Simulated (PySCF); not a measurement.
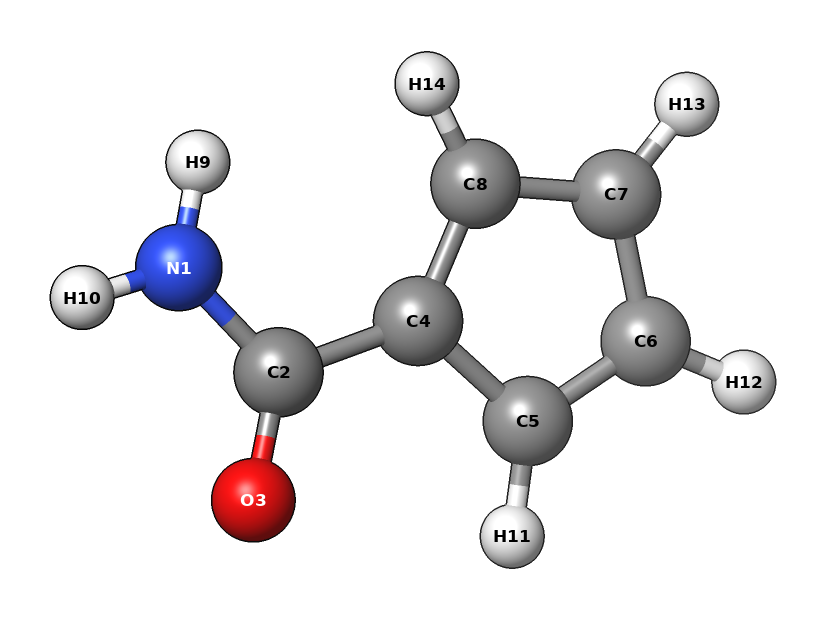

Charge 0, doublet. Computed geometry: GFN2-xTB optimisation. No frequency run is at hand to confirm it as a minimum. Computed with UKS B3LYP, pcH-1 on C H N O, non-relativistic (PySCF 2.14.0). Fermi-contact and spin-dipolar terms alone, no spin-orbit part.

Which nucleus has the largest dipolar (anisotropic) hyperfine coupling?

13C at C7: principal values −44.8, −43.1, 87.9 MHz.

List the isotropic and dipolar parts for the nuclei with the largest dipolar parts, one of each equivalent set.

```
atom  isotope  a_iso (MHz)  dipolar part (MHz)
  C7      13C         44.4  −44.8, −43.1, 87.9
  C5      13C         28.2  −34.5, −32.8, 67.3
  C4      13C          9.1  −21.2, −20.0, 41.2
 H13       1H        −36.7   −21.8, −1.5, 23.3
  C6      13C        −33.0    −20.2, 9.9, 10.3
 H11       1H        −29.0   −16.8, −2.2, 19.0
  O3      17O         −4.3     −18.9, 9.2, 9.7
 H14       1H         −1.0     −3.5, −2.6, 6.0
```

Time and hardware: the PySCF run behind this (14 atoms in its input) took 75 s on one thread of Arm Neoverse V1, with a peak memory of 1 GiB. The host was shared, so the time is rough.
